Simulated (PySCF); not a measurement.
# Run report: C₂H₄F₂, geometry relaxation

C₂H₄F₂ (1,1-difluoroethane), SMILES CC(F)F, computed with PBE0-D3(BJ)/def2-SVP geometry optimisation, gas phase (PySCF 2.14.0).

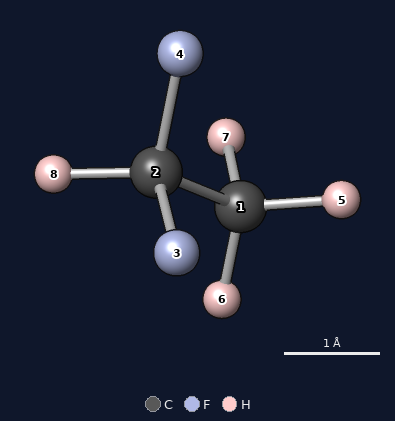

*The structure as given in the input (ball-and-stick view, seen at an oblique angle; atoms are numbered from 1 in the order of the input).*

Bond lengths as drawn: C–C 1.49 Å, C–F 1.35 to 1.37 Å and C–H 1.06 to 1.11 Å.

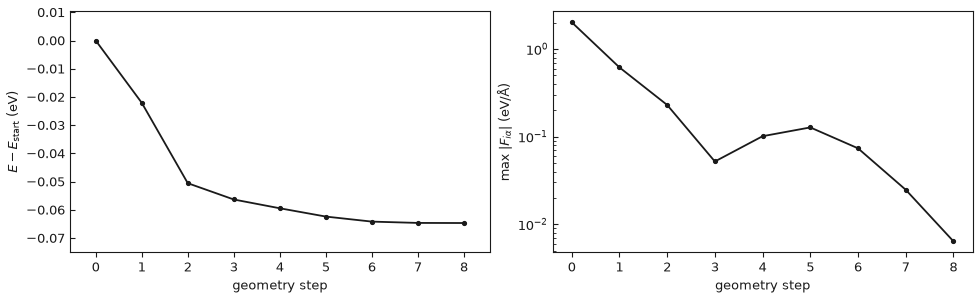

*Progress of the relaxation, step by step (steps are counted from 0).*

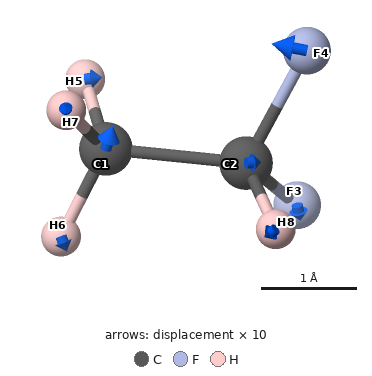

*The starting structure with the displacements as blue arrows, magnified 10 times (ball-and-stick view, seen at a tilt). The two geometries are laid on each other by the best rigid fit.*

Over 8 geometry steps the energy falls by 0.065 eV. The largest force component goes from 2 to 0.0064 eV/Å. F4 moves most after the best rigid fit: 0.038 Å. Largest moves by element: F 0.038 Å, C 0.028 Å, H 0.018 Å. Distances before and after: C1–H6 1.060 → 1.099 Å, C2–F4 1.372 → 1.354 Å, C1–H5 1.110 → 1.099 Å, C1–C2 1.491 → 1.500 Å. Among the angles that change: C1–C2–F4 113.4° → 110.3°, F3–C2–F4 105.1° → 107.5°. (Atoms are counted from 1 in the order of the input.)

The input and output of the run follow.

## Input
```
{"job": {"xc": "PBE0", "basis": "def2-SVP", "d3": "d3bj", "grid": 1, "shake": 0.01, "kind": "geom"}, "charge": 0, "multiplicity": 1}
C     -0.760940    -0.182420     0.010060
C      0.696060     0.129970     0.061370
F      1.379200    -0.760470    -0.691480
F      1.007840     1.357570    -0.465250
H     -1.119540    -0.119660    -1.038090
H     -0.975940    -1.143430     0.403100
H     -1.308630     0.581420     0.591480
H      1.137080     0.117860     1.076350
```

The first line tells a small driver script what to run in PySCF; the rest is the geometry in Å.

Command:
```bash
OMP_NUM_THREADS=1 python <driver script> task.json out
```

## What the program printed
```
step   0  E = -277.81331876  max force = 0.039376
step   1  E = -277.81412944  max force = 0.012016
step   2  E = -277.81517677  max force = 0.004479
step   3  E = -277.81538903  max force = 0.001014
step   4  E = -277.81550338  max force = 0.001970
step   5  E = -277.81561138  max force = 0.002481
step   6  E = -277.81567703  max force = 0.001432
step   7  E = -277.81569413  max force = 0.000482
step   8  E = -277.81569537  max force = 0.000125
optimisation converged
```

## Trajectory as extended XYZ (Å, eV, eV/Å), 9 frames, from step=0 to step=8
```
8
Properties=species:S:1:pos:R:3:forces:R:3 step=0 energy=-7559.68546
C    -0.7609   -0.1824    0.0101   -0.2641   2.0248  -0.7470
C     0.6961    0.1300    0.0614    0.9966   0.3329  -0.3154
F     1.3792   -0.7605   -0.6915    0.0709  -0.3396  -0.0156
F     1.0078    1.3576   -0.4652   -0.6481  -0.3424   0.2733
H    -1.1195   -0.1197   -1.0381    0.1797  -0.0849   0.2863
H    -0.9759   -1.1434    0.4031   -0.1558  -1.3023   0.5425
H    -1.3086    0.5814    0.5915    0.0172  -0.1964  -0.0519
H     1.1371    0.1179    1.0763   -0.1963  -0.0919   0.0278
8
Properties=species:S:1:pos:R:3:forces:R:3 step=1 energy=-7559.70752
C    -0.6728   -0.1143   -0.3839   -0.0719  -0.3806   0.6179
C     0.6201    0.0759    0.3573   -0.4971   0.1967   0.2749
F     1.6346   -0.5157   -0.2991    0.2261   0.1281  -0.1209
F     0.8913    1.3961    0.5193    0.2036  -0.0944  -0.3004
H    -0.5527    0.1465   -1.4355   -0.0073  -0.0202  -0.2969
H    -0.9855   -1.1686   -0.2475    0.0621   0.2485  -0.3821
H    -1.4513    0.5131    0.0703    0.0147   0.0671  -0.0307
H     0.5711   -0.3556    1.3656    0.0699  -0.1452   0.2383
8
Properties=species:S:1:pos:R:3:forces:R:3 step=2 energy=-7559.73602
C    -0.6767   -0.1250   -0.3730   -0.0325  -0.0395   0.2303
C     0.6101    0.0762    0.3795   -0.0710   0.1487  -0.0693
F     1.6334   -0.4956   -0.2875    0.1424  -0.2056  -0.0563
F     0.8985    1.3968    0.4837   -0.0910   0.0034   0.0320
H    -0.5415    0.1482   -1.4287    0.0194   0.0148   0.0183
H    -0.9949   -1.1752   -0.2971    0.0512   0.0167  -0.1182
H    -1.4635    0.5015    0.0693   -0.0029   0.0106  -0.0194
H     0.5893   -0.3495    1.4004   -0.0155   0.0508  -0.0174
8
Properties=species:S:1:pos:R:3:forces:R:3 step=3 energy=-7559.74179
C    -0.6779   -0.1269   -0.3650    0.0007   0.0380  -0.0063
C     0.6101    0.0778    0.3796   -0.0160   0.0144   0.0181
F     1.6331   -0.5113   -0.2823   -0.0028  -0.0417   0.0150
F     0.8943    1.3997    0.4703   -0.0158  -0.0320  -0.0069
H    -0.5369    0.1588   -1.4178   -0.0110   0.0332   0.0272
H    -0.9893   -1.1786   -0.3196    0.0331  -0.0451  -0.0247
H    -1.4693    0.4948    0.0762    0.0101  -0.0190   0.0022
H     0.5906   -0.3369    1.4053    0.0016   0.0521  -0.0247
8
Properties=species:S:1:pos:R:3:forces:R:3 step=4 energy=-7559.74490
C    -0.6788   -0.1275   -0.3610    0.0047   0.0335  -0.1013
C     0.6077    0.0792    0.3812    0.0408  -0.0578   0.0059
F     1.6266   -0.5303   -0.2731   -0.0364   0.0286   0.0381
F     0.8978    1.3996    0.4525    0.0252   0.0035  -0.0176
H    -0.5380    0.1787   -1.4081   -0.0142   0.0354   0.0194
H    -0.9745   -1.1844   -0.3430    0.0087  -0.0353   0.0223
H    -1.4759    0.4813    0.0861   -0.0132  -0.0340   0.0240
H     0.5898   -0.3192    1.4120   -0.0156   0.0261   0.0092
8
Properties=species:S:1:pos:R:3:forces:R:3 step=5 energy=-7559.74784
C    -0.6797   -0.1274   -0.3595    0.0235   0.0248  -0.1276
C     0.6060    0.0812    0.3822    0.0687  -0.0964  -0.0024
F     1.6193   -0.5562   -0.2567   -0.0578   0.0710   0.0451
F     0.9112    1.3986    0.4266    0.0339   0.0193  -0.0245
H    -0.5458    0.2106   -1.3974   -0.0146   0.0218   0.0057
H    -0.9517   -1.1912   -0.3720   -0.0113  -0.0083   0.0428
H    -1.4870    0.4559    0.1026   -0.0204  -0.0380   0.0346
H     0.5824   -0.2941    1.4208   -0.0220   0.0058   0.0264
8
Properties=species:S:1:pos:R:3:forces:R:3 step=6 energy=-7559.74963
C    -0.6793   -0.1263   -0.3614    0.0179   0.0098  -0.0737
C     0.6058    0.0821    0.3823    0.0458  -0.0697  -0.0150
F     1.6147   -0.5757   -0.2412   -0.0360   0.0546   0.0338
F     0.9260    1.3967    0.4050    0.0220   0.0213  -0.0139
H    -0.5564    0.2381   -1.3915   -0.0067   0.0045  -0.0014
H    -0.9332   -1.1947   -0.3923   -0.0173   0.0061   0.0275
H    -1.4947    0.4311    0.1184   -0.0141  -0.0233   0.0229
H     0.5716   -0.2739    1.4274   -0.0117  -0.0034   0.0197
8
Properties=species:S:1:pos:R:3:forces:R:3 step=7 energy=-7559.75010
C    -0.6786   -0.1256   -0.3640    0.0120   0.0017  -0.0132
C     0.6067    0.0820    0.3815    0.0138  -0.0248  -0.0057
F     1.6152   -0.5799   -0.2349   -0.0117   0.0173   0.0110
F     0.9327    1.3959    0.3991    0.0009   0.0121  -0.0073
H    -0.5621    0.2464   -1.3919   -0.0010  -0.0022  -0.0030
H    -0.9294   -1.1947   -0.3964   -0.0064   0.0043   0.0056
H    -1.4960    0.4218    0.1245   -0.0030  -0.0056   0.0066
H     0.5662   -0.2684    1.4287   -0.0047  -0.0030   0.0060
8
Properties=species:S:1:pos:R:3:forces:R:3 step=8 energy=-7559.75013
C    -0.6781   -0.1254   -0.3647    0.0014  -0.0019   0.0014
C     0.6071    0.0817    0.3812    0.0002  -0.0049  -0.0052
F     1.6159   -0.5786   -0.2351    0.0008   0.0035   0.0064
F     0.9326    1.3960    0.3997   -0.0020   0.0045  -0.0019
H    -0.5624    0.2454   -1.3931    0.0005  -0.0015  -0.0005
H    -0.9308   -1.1941   -0.3948   -0.0011   0.0002  -0.0008
H    -1.4949    0.4220    0.1249   -0.0004  -0.0005   0.0002
H     0.5653   -0.2696    1.4284    0.0006   0.0006   0.0003
```

## Results in brief

```json
{"quantity": "outcome", "value": "converged"}
{"quantity": "total energy", "value": "−277.815695 hartree"}
{"quantity": "dipole moment", "value": "2.07 D"}
{"quantity": "point group", "value": "Cs"}
{"quantity": "hardware", "value": "1 CPU thread, shared host"}
{"quantity": "wall time", "value": "10 s"}
{"quantity": "peak memory", "value": "0.33 GiB"}
```

Hardware: one thread of Arm Neoverse V2. The machine was shared with other jobs.
